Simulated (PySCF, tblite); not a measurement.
**C₅H₈Ge₂: geometry, infrared bands and NMR shifts**

What infrared bands and NMR shifts should C₅H₈Ge₂ (`C#[C][GeH]([C]#C)[GeH2][CH3]`) show?

Computed with tblite 0.8.0 and PySCF 2.14.0, with density-fitted response routines of our own, on a single molecule in the gas phase. Atoms count from 0, in the outputs and in this text.

## Step 1: The molecule as given

15 atoms, charge 0, multiplicity 1; geometry from: force field or distance geometry start.

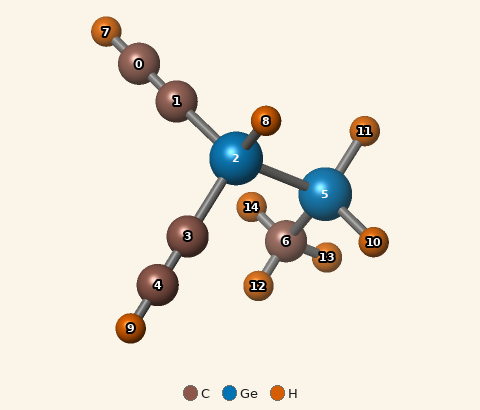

The starting geometry (carbon brown, germanium blue, hydrogen orange), atoms numbered.

## Step 2: Relaxing the molecule with GFN2-xTB

What the job is given:

```
{"job": {"kind": "relax", "xc": "GFN2-xTB", "basis": "xTB"}, "charge": 0, "multiplicity": 1}
C      2.540900    -1.818900    -0.748100
C      1.977300    -0.855600    -0.271300
Ge     1.124400     0.636300     0.504500
C      0.627800     1.855800    -0.880900
C      0.315800     2.614800    -1.739400
Ge    -0.863500    -0.091100     1.633800
C     -2.031000    -0.962200     0.353700
H      3.021400    -2.650800    -1.169500
H      2.071800     1.338300     1.504300
H      0.038900     3.290000    -2.510500
H     -1.587000     1.130700     2.251000
H     -0.476100    -1.095100     2.756000
H     -2.306700    -0.246800    -0.434700
H     -2.947300    -1.309300     0.871100
H     -1.511100    -1.827900    -0.084500
```

Launch:

```bash
$ OMP_NUM_THREADS=1 python probes_run.py task.json out
```

One launch serves the whole session: the jobs run in the order shown.

Standard output:

```text
step      E/eV     max force
  0    -502.37570    1.979
  1    -502.30587    4.596
  2    -502.44663    0.656
  3    -502.45361    1.184
  4    -502.47544    0.611
  5    -502.48710    0.396
  6    -502.49528    0.307
  7    -502.50279    0.340
  8    -502.51100    0.344
  9    -502.51617    0.207
 10    -502.51923    0.182
 11    -502.52115    0.109
 12    -502.52244    0.123
 13    -502.52349    0.113
 14    -502.52430    0.071
 15    -502.52476    0.051
 16    -502.52501    0.039
 17    -502.52519    0.038
 18    -502.52539    0.044
 19    -502.52559    0.045
 20    -502.52577    0.040
 21    -502.52592    0.037
 22    -502.52607    0.039
 23    -502.52624    0.033
 24    -502.52635    0.021
 25    -502.52639    0.011
 26    -502.52641    0.012
 27    -502.52644    0.012
 28    -502.52647    0.017
 29    -502.52650    0.016
 30    -502.52653    0.011
 31    -502.52655    0.012
 32    -502.52657    0.015
 33    -502.52663    0.031
 34    -502.52673    0.049
 35    -502.52689    0.060
 36    -502.52710    0.050
 37    -502.52727    0.033
 38    -502.52740    0.029
 39    -502.52750    0.039
 40    -502.52762    0.046
 41    -502.52771    0.034
 42    -502.52776    0.016
 43    -502.52780    0.019
 44    -502.52784    0.022
 45    -502.52789    0.026
 46    -502.52794    0.020
 47    -502.52796    0.011
 48    -502.52797    0.010
 49    -502.52798    0.015
 50    -502.52801    0.025
 51    -502.52806    0.037
 52    -502.52814    0.046
 53    -502.52823    0.039
 54    -502.52829    0.020
 55    -502.52830    0.007
```

Along the way: (not every step is listed) (the energy doesn't fall at every step)

| step | energy from step 0 (eV) | largest force (eV/Å) |
| --- | --- | --- |
| 0 | 0.0000 | 1.9792 |
| 1 | 0.0698 | 4.5960 |
| 2 | -0.0709 | 0.6564 |
| 3 | -0.0779 | 1.1843 |
| 4 | -0.0997 | 0.6113 |
| 5 | -0.1114 | 0.3956 |
| 6 | -0.1196 | 0.3073 |
| 7 | -0.1271 | 0.3396 |
| 8 | -0.1353 | 0.3440 |
| 12 | -0.1467 | 0.1228 |
| 16 | -0.1493 | 0.0387 |
| 20 | -0.1501 | 0.0405 |
| 24 | -0.1506 | 0.0210 |
| 28 | -0.1508 | 0.0170 |
| 32 | -0.1509 | 0.0150 |
| 36 | -0.1514 | 0.0500 |
| 40 | -0.1519 | 0.0463 |
| 44 | -0.1521 | 0.0215 |
| 48 | -0.1523 | 0.0100 |
| 50 | -0.1523 | 0.0251 |
| 51 | -0.1524 | 0.0371 |
| 52 | -0.1524 | 0.0460 |
| 53 | -0.1525 | 0.0391 |
| 54 | -0.1526 | 0.0203 |
| 55 | -0.1526 | 0.0071 |

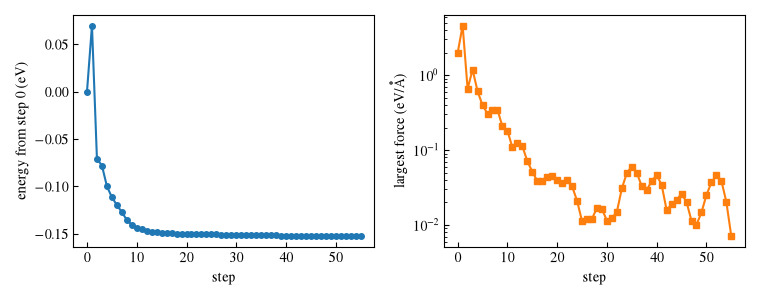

Energy and force, step by step.

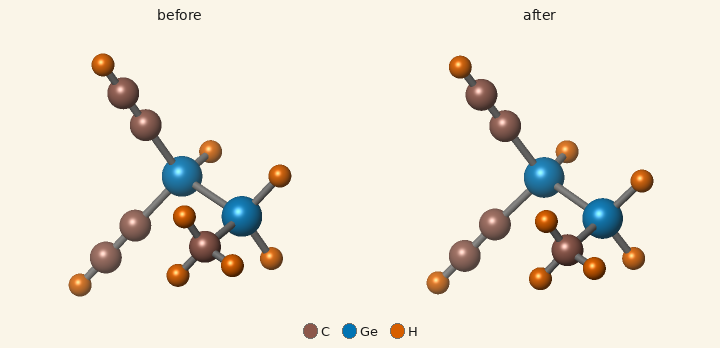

Before and after, at one scale.

Distances of close pairs at the start and the end, largest changes first:

| bond | before (Å) | after (Å) | change (Å) |
| --- | --- | --- | --- |
| Ge5–H11 | 1.555 | 1.512 | -0.043 |
| Ge5–H10 | 1.548 | 1.511 | -0.037 |
| Ge2–H8 | 1.546 | 1.515 | -0.031 |
| Ge5–C6 | 1.939 | 1.969 | +0.030 |
| C6–H13 | 1.108 | 1.086 | -0.022 |
| C1–Ge2 | 1.885 | 1.907 | +0.021 |
| C3–C4 | 1.188 | 1.203 | +0.015 |
| C6–H14 | 1.101 | 1.088 | -0.013 |

The end geometry stands in the next job.

## Step 3: Vibrational analysis with GFN2-xTB

What the job is given:

```
{"job": {"kind": "ir", "xc": "GFN2-xTB", "basis": "xTB"}, "charge": 0, "multiplicity": 1}
C      2.577533    -1.744871    -0.785339
C      2.046211    -0.792995    -0.276610
Ge     1.115623     0.652481     0.548289
C      0.720909     1.861799    -0.872196
C      0.403804     2.602132    -1.765775
Ge    -0.885837    -0.104650     1.641101
C     -2.118130    -0.999189     0.392533
H      3.060249    -2.565750    -1.235695
H      2.136665     1.356624     1.418372
H      0.147506     3.255801    -2.551136
H     -1.598573     1.046903     2.312233
H     -0.551199    -1.044532     2.776602
H     -2.404471    -0.318189    -0.405783
H     -3.019525    -1.334595     0.897843
H     -1.635180    -1.862980    -0.058800
```

Standard output:

```text
mode    cm-1     km/mol
  1      -6.5      0.42
  2      55.5      0.41
  3      58.4      0.45
  4      71.1      0.06
  5     117.9      1.30
  6     124.7      0.14
  7     196.6      1.18
  8     225.2      7.31
  9     231.5     10.56
 10     258.2     26.24
 11     310.6     44.06
 12     346.5     16.09
 13     485.1     52.44
 14     512.8     46.22
 15     568.6      0.01
 16     583.3     65.44
 17     609.3    407.29
 18     621.4     84.10
 19     638.3     43.20
 20     666.9      5.69
 21     673.0     89.87
 22     677.5    125.00
 23     687.1     72.42
 24     804.6    250.20
 25     822.5     90.97
 26     848.0    198.51
 27    1323.8      3.79
 28    1456.1      0.44
 29    1456.6      0.17
 30    1872.0    626.74
 31    1880.2    276.73
 32    1947.8    598.34
 33    2178.2     19.84
 34    2182.3      8.09
 35    3005.6     25.65
 36    3007.3     15.14
 37    3017.9     22.10
 38    3339.4      0.31
 39    3339.8      0.31
```

The strongest bands and the atoms that carry them (share of the mass-weighted mode):

| cm⁻¹ | km/mol | atoms |
| --- | --- | --- |
| 609 | 407.3 | H8 71 % |
| 678 | 125.0 | H7 38 %, H9 38 % |
| 805 | 250.2 | H13 37 %, C6 15 %, H14 11 %, H12 11 % |
| 822 | 91.0 | H14 30 %, H12 30 %, C6 17 % |
| 848 | 198.5 | H11 46 %, H10 46 % |
| 1872 | 626.7 | H8 86 % |
| 1880 | 276.7 | H11 43 %, H10 43 %, H8 13 % |
| 1948 | 598.3 | H10 50 %, H11 49 % |

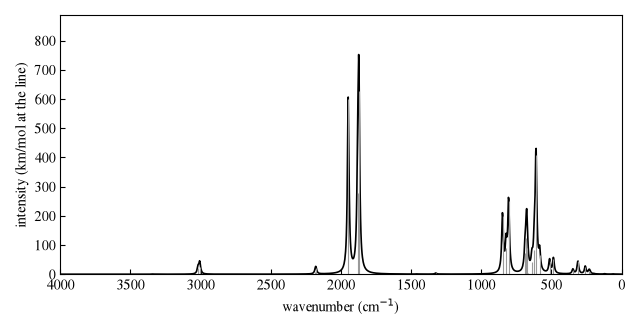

The infrared spectrum from these modes, unscaled. Lines are broadened to a width of 14 cm⁻¹ (Lorentzian).

## Step 4: Shielding tensors: PBE0/pcSseg-1

Settings changed since step 3:

```diff
@@ -1,2 +1,2 @@
-{"job": {"kind": "ir", "xc": "GFN2-xTB", "basis": "xTB"}, "charge": 0, "multiplicity": 1}
+{"job": {"kind": "nmr", "xc": "PBE0", "basis": "pcSseg-1"}, "charge": 0, "multiplicity": 1}
 C      2.577533    -1.744871    -0.785339
```

Method: GIAO PBE0/pcSseg-1 NMR shielding, non-relativistic, gas phase.

Standard output:

```text
coarse grid: 60512 points
cycle   1  E = -4347.8420191609  dE = -6.851e-01  |g| = 1.307e+00  |ddm| = 4.025e+00
cycle   2  E = -4347.7745069680  dE =  6.751e-02  |g| = 1.361e+00  |ddm| = 1.699e+00
cycle   3  E = -4347.9933842754  dE = -2.189e-01  |g| = 1.223e-01  |ddm| = 1.032e+00
cycle   4  E = -4347.9959383010  dE = -2.554e-03  |g| = 3.974e-02  |ddm| = 1.523e-01
cycle   5  E = -4347.9962937560  dE = -3.555e-04  |g| = 2.041e-02  |ddm| = 4.422e-02
cycle   6  E = -4347.9963895828  dE = -9.583e-05  |g| = 5.639e-03  |ddm| = 1.682e-02
cycle   7  E = -4347.9963972143  dE = -7.632e-06  |g| = 1.166e-03  |ddm| = 4.855e-03
final grid: 125096 points
cycle   8  E = -4347.9964339546  dE =  3.634e-07  |g| = 1.754e-03  |ddm| = 3.277e-03
cycle   9  E = -4347.9964314526  dE =  2.502e-06  |g| = 3.624e-03  |ddm| = 4.038e-03
cycle  10  E = -4347.9964346479  dE = -3.195e-06  |g| = 5.315e-04  |ddm| = 2.709e-03
cycle  11  E = -4347.9964347148  dE = -6.694e-08  |g| = 4.736e-05  |ddm| = 4.169e-04
cycle  12  E = -4347.9964347154  dE = -5.184e-10  |g| = 4.682e-06  |ddm| = 5.038e-05
converged SCF energy = -4347.9964347154

GIAO shielding tensors (ppm)
atom      isotropic    diamagn.    paramagn.     s11        s22        s33       span
  0 C       83.052     259.692    -176.640     -3.623      1.260    251.520    255.143
  1 C      100.924     269.127    -168.203      2.258      7.208    293.306    291.048
  2 Ge    1557.824    2750.716   -1192.892   1515.835   1572.886   1584.750     68.914
  3 C      100.952     269.178    -168.227      2.285      7.271    293.299    291.014
  4 C       83.023     259.694    -176.671     -3.676      1.222    251.522    255.197
  5 Ge    1557.696    2753.777   -1196.081   1492.114   1527.709   1653.265    161.151
  6 C      195.417     251.083     -55.666    193.862    194.035    198.354      4.492
  7 H       29.829      33.319      -3.490     24.267     24.578     40.642     16.375
  8 H       26.778      25.164       1.615     20.384     20.939     39.013     18.629
  9 H       29.827      33.324      -3.498     24.265     24.576     40.639     16.374
 10 H       27.833      28.252      -0.419     21.117     22.411     39.971     18.854
 11 H       27.833      28.240      -0.407     21.123     22.413     39.963     18.839
 12 H       31.081      31.437      -0.357     25.229     29.155     38.858     13.628
 13 H       31.198      27.956       3.242     25.296     27.475     40.824     15.528
 14 H       31.080      31.377      -0.297     25.236     29.142     38.861     13.625
```

Wall time 75 s (1 thread of Arm Neoverse N1, shared host); peak memory 1 GiB.

Shifts follow as δ = σ(reference) − σ, with reference shieldings (ppm) from runs at the same level and on the same kind of geometry: 1H TMS 31.72, 13C TMS 186.9, 73Ge GeMe4 1331. The references are single molecules in the gas phase. Atoms listed in one row are averaged.

| atoms | environment | σ (ppm) | δ (ppm) |
| --- | --- | --- | --- |
| C0, C4 | terminal alkyne carbon | 83.0 | 103.9 |
| C1, C3 | alkyne carbon | 100.9 | 86.0 |
| C6 | methyl carbon bonded to Ge | 195.4 | -8.5 |
| H8 | hydrogen on a germanium bonded to 2 C, Ge | 26.78 | 4.94 |
| H10, H11 | hydrogen on a germanium bonded to C, Ge | 27.83 | 3.88 |
| H7, H9 | hydrogen on a terminal alkyne carbon | 29.83 | 1.89 |
| H12, H13, H14 | hydrogen on a methyl carbon bonded to Ge | 31.12 | 0.60 |
| Ge5 | germanium bonded to C, Ge, 2 H | 1558 | -227 |
| Ge2 | germanium bonded to 2 C, Ge, H | 1558 | -227 |

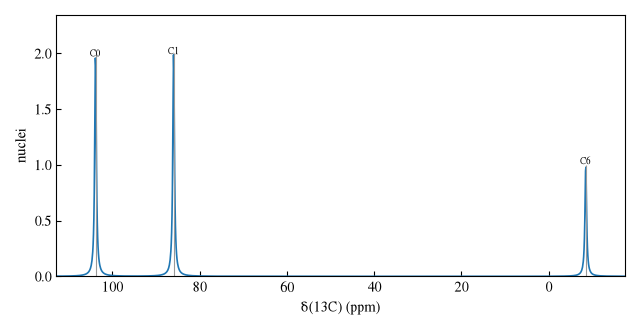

13C lines at the computed shifts, without couplings. Lines are broadened to a width of 0.45 ppm (Lorentzian).

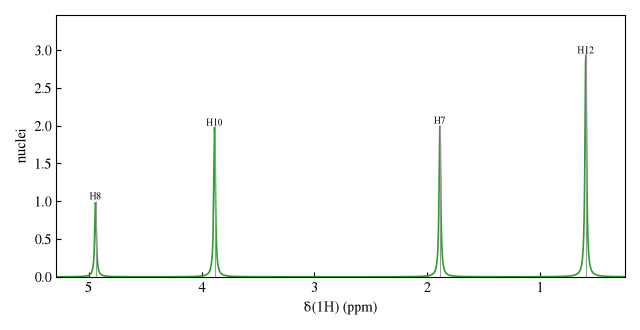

1H lines at the computed shifts, without couplings. Lines are broadened to a width of 0.02 ppm (Lorentzian).

Charges from the same density, by scheme (e):

| atoms | Mulliken | IAO | Hirshfeld | ESP fit |
| --- | --- | --- | --- | --- |
| C0, C4 | -0.31 | -0.20 | -0.10 | -0.42 |
| C1, C3 | -0.16 | -0.29 | -0.16 | 0.01 |
| Ge2 | 0.70 | 0.58 | 0.32 | 0.06 |
| Ge5 | 0.15 | 0.40 | 0.26 | 0.44 |
| C6 | -0.54 | -0.66 | -0.20 | -0.51 |

Hirshfeld charges:

C0 -0.10; C1 -0.16; Ge2 0.32; C3 -0.16; C4 -0.10; Ge5 0.26; C6 -0.20; H7 0.10; H8 -0.06; H9 0.10; H10 -0.07; H11 -0.07; H12 0.04; H13 0.04; H14 0.04

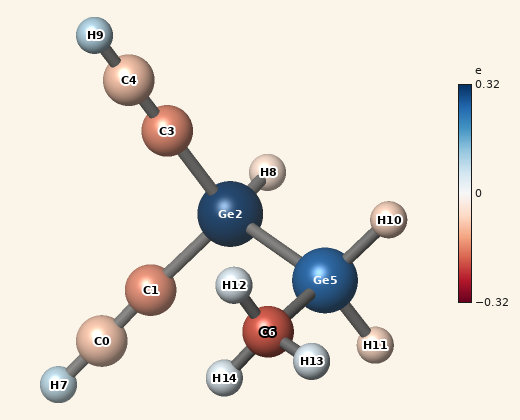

Hirshfeld charges, as colours on the atoms.

Mayer bond orders: C0–C1 2.71, C1–Ge2 0.77, Ge2–C3 0.77, C3–C4 2.71, Ge2–Ge5 0.93, Ge5–C6 1.01.

## Step 5: Summary of results

```
                                                               quantity                       value
                              strongest single infrared mode (GFN2-xTB)       1872 cm⁻¹, 627 km/mol
                                           zero-point energy (GFN2-xTB)               58.9 kcal/mol
13C shifts against TMS (PBE0/pcSseg-1, means over atoms taken as alike)       103.9, 86.0, -8.5 ppm
 1H shifts against TMS (PBE0/pcSseg-1, means over atoms taken as alike)  4.94, 3.88, 1.89, 0.60 ppm
                              73Ge shifts against GeMe4 (PBE0/pcSseg-1)              -227, -227 ppm
```

In words: Relaxing lowered the energy by 0.153 eV in 55 steps; the close pair that moved most is Ge5–H11, from 1.555 to 1.512 Å. The lowest mode is slightly imaginary (6i cm⁻¹), a soft motion within the noise of the Hessian, so the minimum is not strictly shown. The strongest single mode, at 1872 cm⁻¹, moves mainly H8. Unscaled tight-binding wavenumbers are off by several per cent, some by more. Its intensities can rank the bands wrongly. At PBE0/pcSseg-1: Shielding is most anisotropic at C1, C3 (span 291 ppm, paramagnetic term -168 ppm). Spin-orbit coupling is left out, which matters for shieldings and couplings at and beside the heavy atoms.
